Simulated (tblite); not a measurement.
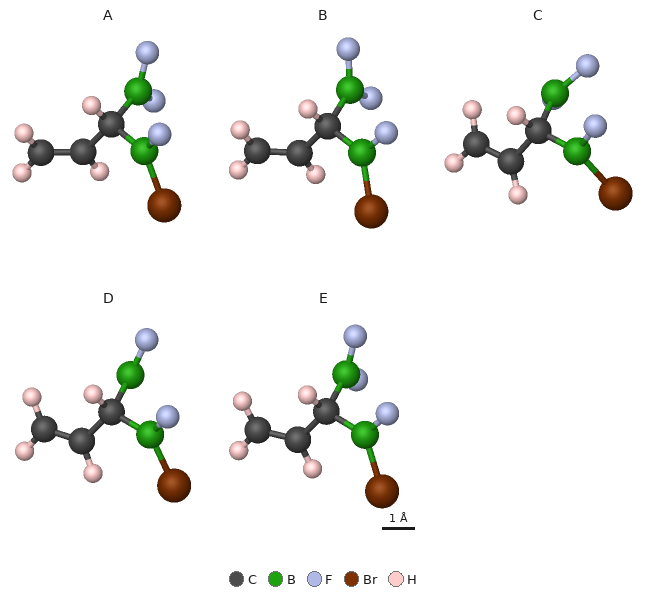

5 geometries from one relaxation of C3H4B2BrF3, in shuffled order. Style: ball-and-stick. Shown from a free direction.

Theory: GFN2-xTB geometry optimisation, gas phase in tblite. 

> Put them in the order of the run, from the start to the converged end.

C, D, E, B, A. They are steps 0, 42, 52, 79, 141, at +155.9 kJ/mol, +7.75 kJ/mol, +5.34 kJ/mol, +2.23 kJ/mol relative to the last. After 141 geometry steps the energy has fallen by 155.9 kJ/mol. The atom that moves furthest after the best rigid fit is an H atom (1.31 Å). Largest moves by element: H 1.31 Å, F 0.96 Å, Br 0.87 Å, C 0.49 Å, B 0.44 Å. Some distances before and after: B–F 1.475 → 1.315 Å, B–Br 2.008 → 1.866 Å, B–F 1.445 → 1.313 Å, B–C 1.547 → 1.590 Å. Bond angles that change, for instance: C–C–C 115.2° → 123.5°, C–C–H 122.6° → 115.6°, C–C–H 115.3° → 122.1°. Among other motions, groups turn about C–C by about 60°. Cost: 1.7 s on 1 thread of Arm Neoverse N1 (shared host).
